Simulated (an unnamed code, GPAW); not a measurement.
**Work function of a 7-layer slab of Au(111) at several levels**

Wanted: work functions and dipole of a 7-layer slab of Au(111), with the cost of each level.

Program: GPAW 26.7.0 and the unnamed code. Level of theory: unnamed-code plane waves; slab in vacuum with a dipole correction, relaxation, in the first sound run; inputs show where later runs differ. Results are calculated unless marked as measured.

## (1) The structure

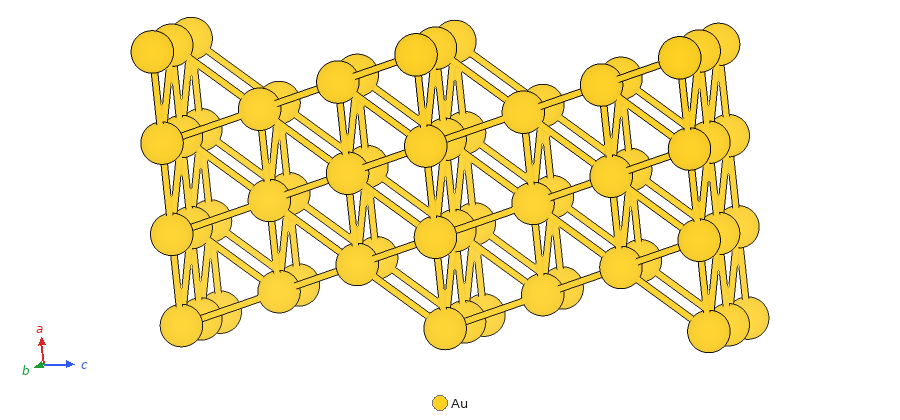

The starting structure, seen from the side, with the c axis across the page (gold yellow). 3×2×1 cells are drawn. Some periodic images of atoms are drawn too.

The cell holds 7 atoms: 7 Au. Its edges and angles: a = 2.885 Å, b = 2.885 Å, c = 32.134 Å, α = 90.0°, β = 90.0°, γ = 60.0°. Vacuum lies along c.

## (2) Relaxation

Forces are removed first; all later runs use this geometry. The lowest 3 atoms are held at bulk positions and keep their forces.

File input.yaml:

```yaml
crystal:
  lattice:
    - [2.8849956672, 0.0, 0.0]
    - [1.4424978336, 2.4984795376, 0.0]
    - [0.0, 0.0, 32.1335345898]
  atoms:
    - { symbol: Au, position: [0.0, 0.0, 0.2800812334] }
    - { symbol: Au, position: [0.3333333333, 0.3333333333, 0.3533874889] }
    - { symbol: Au, position: [0.6666666667, 0.6666666667, 0.4266937445] }
    - { symbol: Au, position: [0.0, 0.0, 0.5] }
    - { symbol: Au, position: [0.3333333333, 0.3333333333, 0.5733062555] }
    - { symbol: Au, position: [0.6666666667, 0.6666666667, 0.6466125111] }
    - { symbol: Au, position: [0.0, 0.0, 0.7199187666] }
kpoints:
  mp_grid: { grid: [13, 13, 1] }
hamiltonian:
  xc: pbe
scf:
  occupations: { method: fermi_dirac, width: 0.1 }
efield:
  axis: 3
  dipole_correction: true
  ramp_width: 0.05
relax:
  f_tol: 0.02
  max_steps: 60
  constraints: [{ sites: [0, 1, 2] }]
output:
  write_potential: true
  write_density: true
  volumetric_format: npy
```

Launch:

```
$ dft run input.yaml --threads 4 --pin off --max-ram 8192MiB --backend cpu --events-out ev --progress --plain --runs-dir out
```

Numbers of over 12 decimals in the logs are rounded to 6 here.

Output:

```text
Engine: dft, x86_64-unknown-linux-gnu
Pseudopotentials: kind: paw
Pseudopotential: Au, paw, valence charge 19, recommended cutoff 420 eV (normal), Au.paw
Functional definition: PBE
  parameter kappa = 0.804
  parameter beta = 0.066725
  exchange = pbe_x(kappa = kappa, mu = beta*pi^2/3)
  correlation = pbe_c(beta = beta)
Crystal: 7 atoms, lattice volume = 231.622 Å³
Basis set: ecut = 420 eV, 4535 PW (Γ), exchange–correlation on 40×40×432 points (8 copies of the dense FFT grid, shifted against one another)
Bands: 80, of which v1, the nominal top of the filled ones, is band 67 counted from 1 (66 counted from 0)
Symmetry: 6 space group operations
k-points: 21 of 169 (time reversal used)
Non-local potential: Au, projectors of the file, l = 0: 3, l = 1: 2, l = 2: 2, l = 3: 1
PAW form: soft (Blöchl's): semilocal exchange-correlation on the pseudo side does not see the compensation charge
PAW one-centre angular grid: Au, 590 points (default); XC on 64 Gauss nodes
Initial density: superposition of atomic densities (neutral atoms: chi_scale 0, normalization atom), corrected by the library's trained network
Initial wavefunctions: pseudopotential atomic-orbital guess
Functional: x = pbe(κ = 0.804, μ = 0.219515), c = pbe(β = 0.066725)
SCF iter   1: F=—  HF=-92044.617427 eV  |F-HF|=—  |Δ(HF+E_count)|=         —  Δρ=3.88e-3  dr2=1.46e0  ethr=1.77e-3  p=0.000 e·Å  D=5.56e-13 V/Å  ΔV_dip=-0.00 eV  dr2_dipole=1.30e-7  V_vac-E_F(+/−)=4.57/4.57 eV  ⟨swp⟩=7.9  Hψ=6911  notcnv=0  defer=36
efield: sawtooth ramp at fractional position 0.9750 (placed from the atoms, in the widest stretch of the axis that holds none; the zero of the levels goes with the place), width 0.0500; the density the first Hamiltonian is built on has a dipole p = 0.000 e·Å; the dipole correction subtracts the counter field D = 5.56e-13 V/Å, which shifts the + side's vacuum level by -0.00 eV against the − side's; the planar-averaged density in the ramp window peaks in size at 2.4e-6 e/Å³
preconditioner: auto → LDOS  [metal: Δε(μ)=0.029 eV  Ē_g=9.465 eV  σ=0.100 eV  W_gap=0.07  n_scr=24 (ndim 8)  ℏωp=21.4 eV  f_vac=0.459  D(μ)=2.02/eV (n_scr^D=12)  β→1.0]
SCF iter   2: F=—  HF=-92044.571975 eV  |F-HF|=—  |Δ(HF+E_count)|=   4.55e-2  Δρ=1.61e-3  dr2=1.40e-2  ethr=1.10e-3  p=0.000 e·Å  D=1.66e-6 V/Å  ΔV_dip=-0.00 eV  dr2_dipole=2.22e-7  V_vac-E_F(+/−)=5.16/5.16 eV  ⟨swp⟩=2.0  Hψ=2016  notcnv=0  defer=68
SCF iter   3: F=—  HF=-92044.573509 eV  |F-HF|=—  |Δ(HF+E_count)|=   1.53e-3  Δρ=8.71e-4  dr2=5.63e-3  ethr=1.05e-5  p=0.000 e·Å  D=6.02e-7 V/Å  ΔV_dip=-0.00 eV  dr2_dipole=1.31e-8  V_vac-E_F(+/−)=5.09/5.09 eV  ⟨swp⟩=3.3  Hψ=3846  notcnv=0  defer=69
SCF iter   4: F=—  HF=-92044.572860 eV  |F-HF|=—  |Δ(HF+E_count)|=   6.49e-4  Δρ=2.67e-4  dr2=3.76e-4  ethr=4.23e-6  p=0.000 e·Å  D=2.24e-6 V/Å  ΔV_dip=-0.00 eV  dr2_dipole=3.82e-11  V_vac-E_F(+/−)=5.13/5.13 eV  ⟨swp⟩=2.0  Hψ=2456  notcnv=0  defer=69
SCF iter   5: F=—  HF=-92044.572796 eV  |F-HF|=—  |Δ(HF+E_count)|=   6.45e-5  Δρ=7.14e-5  dr2=1.71e-5  ethr=2.83e-7  p=0.000 e·Å  D=1.12e-6 V/Å  ΔV_dip=-0.00 eV  dr2_dipole=1.00e-11  V_vac-E_F(+/−)=5.14/5.14 eV  ⟨swp⟩=2.1  Hψ=2416  notcnv=0  defer=69
SCF iter   6: F=-92044.572791 eV  HF=-92044.572792 eV  |F-HF|=9.07e-7  |Δ(HF+E_count)|=   3.58e-6  Δρ=1.83e-5  dr2=1.62e-6  ethr=7.52e-9  p=0.000 e·Å  D=5.87e-7 V/Å  ΔV_dip=-0.00 eV  dr2_dipole=3.60e-11  V_vac-E_F(+/−)=5.14/5.14 eV  ⟨swp⟩=12.9  Hψ=15235  notcnv=0
SCF 1 converged in 6 iterations: F = -92044.572791 eV  dr2 = 1.62e-6
  Residual-converged pass: ⟨swp⟩=1.0  Hψ=1764  notcnv=0  max |occ|·‖R‖ = 7.0e-9 eV (tolerance 1.0e-8 eV)  dr2=1.62e-6  dr2_onsite=3.96e-8  max |Δocc| = 7.9e-11
  greatest PAW one-centre occupation: 1.000 electrons in one spin orbital (limit 2), on the Au atom at site 4 (counted from 0), in its partial waves of l = 0
relax step   1: F+E_penalty+E_count = -92044.57279136 eV  Δ(F+E_penalty+E_count) = +0.000e0 eV  max|allowed force component| = 4.823e-1 eV/Å  Δτ_max = 0.0000 Å  (6 SCF iters, dr2 threshold 1.00e-5 eV, accepted)
Initial density: handed on by an earlier stage of this run
Initial wavefunctions: those handed on with the density
iter 1 solved again at ethr=6.32e-5 eV; its pass at ethr=3.10e-3 eV (dr2=8.40e-2 eV) is discarded
SCF iter   1: F=—  HF=-92044.643267 eV  |F-HF|=—  |Δ(HF+E_count)|=         —  Δρ=4.89e-3  dr2=8.70e-2  ethr=6.32e-5  p=0.000 e·Å  D=9.63e-7 V/Å  ΔV_dip=-0.00 eV  dr2_dipole=1.14e-2  V_vac-E_F(+/−)=5.18/5.18 eV  ⟨swp⟩=2.0  Hψ=6703  notcnv=0  defer=76
efield: sawtooth ramp at fractional position 0.9750 (handed on by an earlier solve), width 0.0500; the density the first Hamiltonian is built on has a dipole p = 0.000 e·Å; the dipole correction subtracts the counter field D = 9.63e-7 V/Å, which shifts the + side's vacuum level by -0.00 eV against the − side's; the planar-averaged density in the ramp window peaks in size at 1.8e-5 e/Å³
preconditioner: auto → LDOS  [metal: Δε(μ)=0.126 eV  Ē_g=9.547 eV  σ=0.100 eV  W_gap=0.30  n_scr=24 (ndim 8)  ℏωp=21.4 eV  f_vac=0.455  D(μ)=1.92/eV (n_scr^D=12)  β→1.0]
SCF iter   2: F=—  HF=-92044.647512 eV  |F-HF|=—  |Δ(HF+E_count)|=   4.24e-3  Δρ=3.67e-3  dr2=9.76e-2  ethr=6.32e-5  p=0.005 e·Å  D=3.52e-3 V/Å  ΔV_dip=-0.11 eV  dr2_dipole=1.13e-2  V_vac-E_F(+/−)=5.03/5.14 eV  ⟨swp⟩=2.3  Hψ=2687  notcnv=0  defer=76
SCF iter   3: F=—  HF=-92044.627962 eV  |F-HF|=—  |Δ(HF+E_count)|=   1.95e-2  Δρ=7.74e-4  dr2=4.79e-3  ethr=6.32e-5  p=-0.003 e·Å  D=-2.31e-3 V/Å  ΔV_dip=0.07 eV  dr2_dipole=1.19e-3  V_vac-E_F(+/−)=5.22/5.14 eV  ⟨swp⟩=2.0  Hψ=2682  notcnv=0  defer=76
SCF iter   4: F=—  HF=-92044.627908 eV  |F-HF|=—  |Δ(HF+E_count)|=   5.46e-5  Δρ=3.30e-4  dr2=7.46e-4  ethr=3.60e-6  p=-0.003 e·Å  D=-1.96e-3 V/Å  ΔV_dip=0.06 eV  dr2_dipole=1.49e-6  V_vac-E_F(+/−)=5.21/5.14 eV  ⟨swp⟩=2.5  Hψ=2644  notcnv=0  defer=81
SCF iter   5: F=—  HF=-92044.627746 eV  |F-HF|=—  |Δ(HF+E_count)|=   1.62e-4  Δρ=7.55e-5  dr2=1.95e-5  ethr=5.61e-7  p=-0.003 e·Å  D=-2.23e-3 V/Å  ΔV_dip=0.07 eV  dr2_dipole=1.32e-6  V_vac-E_F(+/−)=5.21/5.14 eV  ⟨swp⟩=2.6  Hψ=2531  notcnv=0  defer=81
SCF iter   6: F=-92044.627740 eV  HF=-92044.627741 eV  |F-HF|=2.00e-7  |Δ(HF+E_count)|=   5.16e-6  Δρ=2.14e-5  dr2=1.59e-6  ethr=1.09e-8  p=-0.003 e·Å  D=-2.30e-3 V/Å  ΔV_dip=0.07 eV  dr2_dipole=7.80e-8  V_vac-E_F(+/−)=5.22/5.14 eV  ⟨swp⟩=13.0  Hψ=14888  notcnv=0
SCF 2 converged in 6 iterations: F = -92044.627740 eV  dr2 = 1.59e-6
  Residual-converged pass: ⟨swp⟩=1.0  Hψ=1764  notcnv=0  max |occ|·‖R‖ = 7.0e-9 eV (tolerance 1.0e-8 eV)  dr2=1.59e-6  dr2_onsite=3.48e-8  max |Δocc| = 2.1e-11
[...]
SCF iter   4: F=—  HF=-92044.663988 eV  |F-HF|=—  |Δ(HF+E_count)|=   6.62e-4  Δρ=4.83e-4  dr2=1.31e-3  ethr=3.40e-6  p=-0.002 e·Å  D=-1.90e-3 V/Å  ΔV_dip=0.06 eV  dr2_dipole=8.52e-5  V_vac-E_F(+/−)=5.20/5.14 eV  ⟨swp⟩=3.0  Hψ=3201  notcnv=0  defer=84
SCF iter   5: F=—  HF=-92044.664095 eV  |F-HF|=—  |Δ(HF+E_count)|=   1.07e-4  Δρ=2.45e-4  dr2=2.57e-4  ethr=9.83e-7  p=-0.003 e·Å  D=-2.34e-3 V/Å  ΔV_dip=0.08 eV  dr2_dipole=3.02e-5  V_vac-E_F(+/−)=5.22/5.14 eV  ⟨swp⟩=2.0  Hψ=2287  notcnv=0  defer=84
SCF iter   6: F=—  HF=-92044.664047 eV  |F-HF|=—  |Δ(HF+E_count)|=   4.78e-5  Δρ=5.77e-5  dr2=1.98e-5  ethr=1.93e-7  p=-0.003 e·Å  D=-2.63e-3 V/Å  ΔV_dip=0.08 eV  dr2_dipole=3.07e-6  V_vac-E_F(+/−)=5.23/5.14 eV  ⟨swp⟩=2.0  Hψ=2448  notcnv=0  defer=84
SCF iter   7: F=-92044.664044 eV  HF=-92044.664044 eV  |F-HF|=1.32e-7  |Δ(HF+E_count)|=   3.40e-6  Δρ=1.29e-5  dr2=5.76e-7  ethr=2.16e-9  p=-0.003 e·Å  D=-2.70e-3 V/Å  ΔV_dip=0.09 eV  dr2_dipole=2.64e-8  V_vac-E_F(+/−)=5.23/5.14 eV  ⟨swp⟩=11.3  Hψ=15020  notcnv=0
SCF 3 converged in 7 iterations: F = -92044.664044 eV  dr2 = 5.76e-7
  greatest PAW one-centre occupation: 1.000 electrons in one spin orbital (limit 2), on the Au atom at site 3 (counted from 0), in its partial waves of l = 0
relax step   3: F+E_penalty+E_count = -92044.66404367 eV  Δ(F+E_penalty+E_count) = -3.630e-2 eV  max|allowed force component| = 3.280e-2 eV/Å  Δτ_max = 0.1912 Å  (7 SCF iters, dr2 threshold 2.87e-6 eV, accepted)
SCF iter   1: F=—  HF=-92044.670226 eV  |F-HF|=—  |Δ(HF+E_count)|=         —  Δρ=2.48e-3  dr2=2.10e-2  ethr=1.57e-4  p=-0.003 e·Å  D=-2.70e-3 V/Å  ΔV_dip=0.09 eV  dr2_dipole=2.83e-3  V_vac-E_F(+/−)=5.24/5.15 eV  ⟨swp⟩=4.5  Hψ=4103  notcnv=0  defer=84
efield: sawtooth ramp at fractional position 0.9750 (handed on by an earlier solve), width 0.0500; the density the first Hamiltonian is built on has a dipole p = -0.003 e·Å; the dipole correction subtracts the counter field D = -2.70e-3 V/Å, which shifts the + side's vacuum level by +0.09 eV against the − side's; the planar-averaged density in the ramp window peaks in size at 8.0e-6 e/Å³
preconditioner: auto → LDOS  [insulator: Δε(μ)=0.240 eV  Ē_g=9.440 eV  σ=0.100 eV  W_gap=0.52  n_scr=24 (ndim 8)  ℏωp=21.4 eV  f_vac=0.446  D(μ)=1.76/eV (n_scr^D=10)  ε∞_Penn≈6.1  β→1.0]
SCF iter   2: F=—  HF=-92044.670043 eV  |F-HF|=—  |Δ(HF+E_count)|=   1.83e-4  Δρ=1.79e-3  dr2=2.50e-2  ethr=1.58e-5  p=0.000 e·Å  D=7.48e-5 V/Å  ΔV_dip=-0.00 eV  dr2_dipole=1.06e-2  V_vac-E_F(+/−)=5.15/5.15 eV  ⟨swp⟩=2.6  Hψ=3150  notcnv=0  defer=84
SCF iter   3: F=—  HF=-92044.666046 eV  |F-HF|=—  |Δ(HF+E_count)|=   4.00e-3  Δρ=3.01e-4  dr2=1.14e-3  ethr=1.58e-5  p=-0.004 e·Å  D=-2.74e-3 V/Å  ΔV_dip=0.09 eV  dr2_dipole=6.31e-4  V_vac-E_F(+/−)=5.23/5.15 eV  ⟨swp⟩=2.0  Hψ=2536  notcnv=0  defer=84
SCF iter   4: F=—  HF=-92044.666015 eV  |F-HF|=—  |Δ(HF+E_count)|=   3.09e-5  Δρ=1.76e-4  dr2=2.25e-4  ethr=8.55e-7  p=-0.003 e·Å  D=-2.56e-3 V/Å  ΔV_dip=0.08 eV  dr2_dipole=8.61e-5  V_vac-E_F(+/−)=5.23/5.14 eV  ⟨swp⟩=2.7  Hψ=2565  notcnv=0  defer=84
SCF iter   5: F=—  HF=-92044.665983 eV  |F-HF|=—  |Δ(HF+E_count)|=   3.18e-5  Δρ=3.99e-5  dr2=9.98e-6  ethr=1.69e-7  p=-0.004 e·Å  D=-3.00e-3 V/Å  ΔV_dip=0.10 eV  dr2_dipole=1.10e-7  V_vac-E_F(+/−)=5.24/5.14 eV  ⟨swp⟩=2.1  Hψ=2347  notcnv=0  defer=84
SCF iter   6: F=—  HF=-92044.666280 eV  |F-HF|=—  |Δ(HF+E_count)|=   2.97e-4  Δρ=1.02e-5  dr2=4.78e-7  ethr=7.51e-9  p=-0.004 e·Å  D=-2.97e-3 V/Å  ΔV_dip=0.10 eV  dr2_dipole=1.88e-7  V_vac-E_F(+/−)=5.24/5.14 eV  ⟨swp⟩=2.7  Hψ=2776  notcnv=0  defer=84
SCF iter   7: F=-92044.666280 eV  HF=-92044.666280 eV  |F-HF|=1.27e-7  |Δ(HF+E_count)|=   1.44e-7  Δρ=4.58e-6  dr2=3.64e-8  ethr=7.52e-11  p=-0.004 e·Å  D=-2.96e-3 V/Å  ΔV_dip=0.10 eV  dr2_dipole=1.58e-11  V_vac-E_F(+/−)=5.24/5.14 eV  ⟨swp⟩=11.2  Hψ=12584  notcnv=0
SCF 4 converged in 7 iterations: F = -92044.666280 eV  dr2 = 3.64e-8
relax step   4: F+E_penalty+E_count = -92044.66627982 eV  Δ(F+E_penalty+E_count) = -2.236e-3 eV  max|allowed force component| = 5.186e-3 eV/Å  Δτ_max = 0.0664 Å  (7 SCF iters, accepted)
NSCF: frozen V_eff on 21 k-points
the band table was solved once a step of the walk had ended and its energy, with any forces and stress, was formed, with the checks that follow a solve (8979 applications of the Hamiltonian). They found nothing against the state; the energy, forces and stress were not computed again (output.eigenvalues in the input reference)
WARN: The output density's exchange-correlation potential varies sharply where the density is thin. Do not read a vacuum level from v_tot or v_xc, or from such a field of the output density. On a cell that repeats whose density bears no net charge and no dipole along the vacuum's axis use v_es (v_loc + v_h of the components); under efield.dipole_correction with no amplitude use v_es + v_field, which holds any externa [...]
SCF converged after 7 iterations
Free energy (F): -92044.666280 eV
Harris-Foulkes:  -92044.666280 eV  (|F-HF|=1.27e-7)
Internal energy: -92044.604188 eV  (E = F + TS)
E sigma→0 (E₀):  -92044.635234 eV
Entropy (-TS):   -0.062092 eV (-8.870 meV/atom)
Fermi energy:    8.068290 eV
Dipole field:    D = -0.002954 V/Å  (p = -0.003781 e·Å, saw-weighted, corrected)
Work function:   Φ+ = 5.2374 eV   Φ− = 5.1424 eV
Levels:          The Fermi level and band energies are counted from a zero that moves with the ramp; work functions are not
--- Per-component energies (eV) ---
  E_band       = -3087.719993
  E_kinetic    = 4231.360556
  E_local      = -279181.248983  (includes V_loc(G=0)·N_el)
  E_nonlocal   = 520.459896
  E_hartree    = 137898.594726
  E_xc         = -1593.877547
  E_vxc        = -1923.522732  (∫ρ·V_xc dr)
  E_paw        = -67947.647776  (= ΣΔE_a)
  E_vpaw       = -2532.057032  (= ΣTr[D̂ρ^β])
  E_aug_tail   = 0.010123  (compensation charges beyond the density's cutoff)
  E_efield     = 0.000006  (sawtooth field / dipole correction)
  E_vefield    = 0.061501  (∫n·V_field dr)
  E_ewald      = 114027.744811
  E_smearing   = -0.062092  (= −TS)
  E_closure    = 0.000000  (closes the sum)
  Σ components = -92044.666280   (vs F -92044.666280, Δ=0.00e0)
--- Forces (eV/Å), atoms counted from 1 ---
  atom   1  Au    -0.00000000     0.00000000    -0.47341029
  atom   2  Au     0.00000000     0.00000000     0.09479814
  atom   3  Au     0.00000000    -0.00000000     0.37586240
  atom   4  Au     0.00000000    -0.00000000     0.00061772
  atom   5  Au    -0.00000000    -0.00000000    -0.00518564
  atom   6  Au     0.00000000    -0.00000000     0.00376765
  atom   7  Au     0.00000000    -0.00000000     0.00339657
  max |Σ_I F_I| component: 1.53e-4 eV/Å
--- Band table (eV; the first three rows and the last of 21) ---
  k-point 0: bands = [... 63 lower, 5.7196, 5.7196, 6.0032, 6.0032, 6.0807, 6.0807, 7.3669, 7.8698, ... 9 higher]
  k-point 1: bands = [... 63 lower, 5.7087, 5.7188, 5.8977, 6.0062, 6.0861, 6.4766, 7.7883, 8.4394, ... 9 higher]
  k-point 2: bands = [... 63 lower, 5.6611, 5.7116, 6.0111, 6.1002, 6.2903, 7.2044, 8.5345, 9.5971, ... 9 higher]
  k-point 20: bands = [... 63 lower, 9.9152, 10.3362, 10.9589, 11.2738, 11.3149, 11.5782, 11.7110, 12.3363, ... 9 higher]
--- Relaxed structure (4 steps of the walk, 4 accepted, 0 SCFs on fresh bases) ---
  F+E_penalty+E_count = -92044.66627982 eV   max|allowed force component| = 5.186e-3 eV/Å
  atoms:
    - { symbol: Au, position: [0.0, 0.0, 0.2800812334] }
    - { symbol: Au, position: [0.333333, 0.333333, 0.3533874889] }
    - { symbol: Au, position: [0.666667, 0.666667, 0.426694] }
    - { symbol: Au, position: [5.72887169039151e-18, 0, 0.503475] }
    - { symbol: Au, position: [0.333333, 0.333333, 0.580196] }
    - { symbol: Au, position: [0.666667, 0.666667, 0.656271] }
    - { symbol: Au, position: [2.320507171731188e-17, 0, 0.733993] }
```

Elapsed: 24 s, on 4 threads of Intel Xeon Platinum 8488C (Sapphire Rapids), shared host; peak memory 0.84 GiB; 93 s of CPU time.

Relaxation path:

```csv
step,energy less that of the first step (eV),largest force component (eV/Å)
1,0.0000,0.4823
2,-0.0549,0.2142
3,-0.0913,0.0328
4,-0.0935,0.0052
```

The run keeps the 6 symmetry operations that it works with, so distortions that break them were not tested.

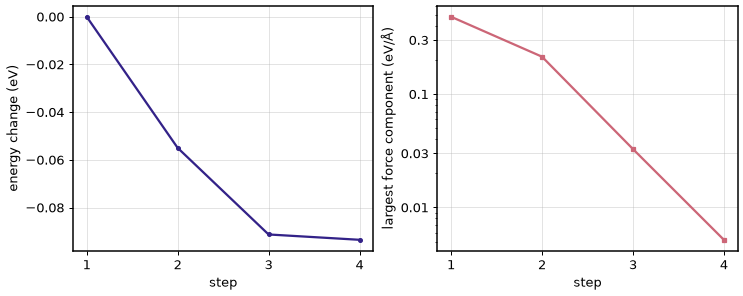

Energy and largest force along the relaxation.

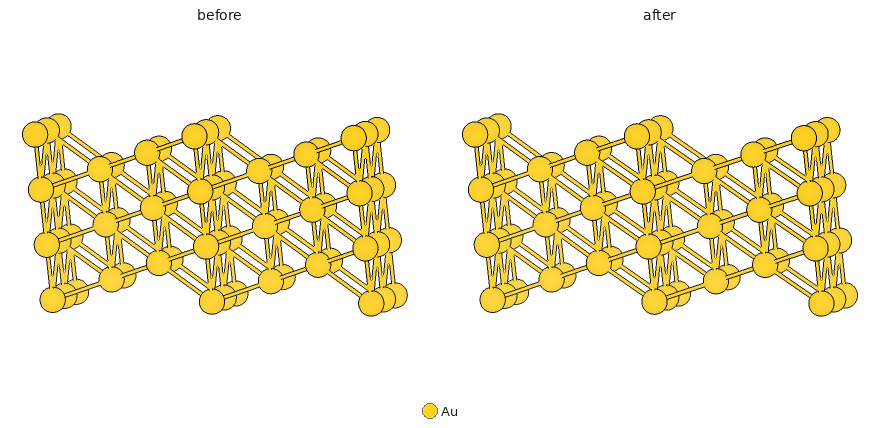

The structure before and after the relaxation, drawn at the same scale.

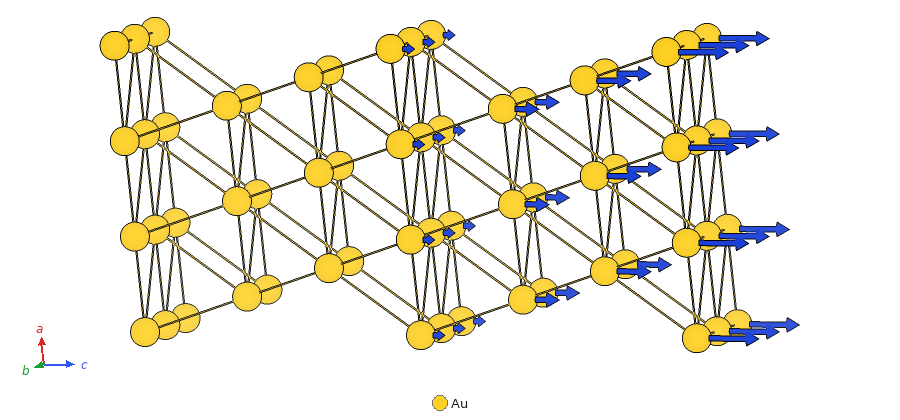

Displacements in the relaxation, exaggerated; the longest in the cell stands for 0.45 Å. 3×2×1 cells are drawn. Some periodic images of atoms are drawn too.

The atoms that moved most (Å):

```csv
atom,dx,dy,dz,length
Au7,0.000,0.000,0.452,0.452
Au6,0.000,0.000,0.310,0.310
Au5,0.000,0.000,0.221,0.221
Au4,0.000,0.000,0.112,0.112
```

The relaxed structure:

```cif
data_structure
_symmetry_space_group_name_H-M 'P 1'
_symmetry_Int_Tables_number 1
_cell_length_a 2.8850
_cell_length_b 2.8850
_cell_length_c 32.1335
_cell_angle_alpha 90.000
_cell_angle_beta 90.000
_cell_angle_gamma 60.000
_cell_volume 231.62
loop_
_atom_site_label
_atom_site_type_symbol
_atom_site_fract_x
_atom_site_fract_y
_atom_site_fract_z
_atom_site_occupancy
Au1 Au 0.00000 0.00000 0.28008 1
Au2 Au 0.33333 0.33333 0.35339 1
Au3 Au 0.66667 0.66667 0.42669 1
Au4 Au 0.00000 0.00000 0.50347 1
Au5 Au 0.33333 0.33333 0.58020 1
Au6 Au 0.66667 0.66667 0.65627 1
Au7 Au 0.00000 0.00000 0.73399 1
```

This step gave:

| Item | Value |
| --- | --- |
| free energy | -92044.6663 eV |
| smearing term TS | 0.06209 eV |
| symmetry operations | 6 |
| upper work function | 5.237 eV |
| lower work function | 5.142 eV |
| dipole along the normal | -0.003781 e·Å |
| dipole field | -0.002954 V/Å |
| vacuum level above | 13.31 eV |
| vacuum level below | 13.21 eV |

(Part 1 of 3 ends here.)

[Logs are printed without paths, hosts, clocks, repeated set-up lines and the standing remarks that a program may print on its own settings, such as how far it seeks lower states.]

[Hosts, paths, dates, database ids (printed as entryN), source tags and the programs' standing remarks are cut or masked in the printed files.]
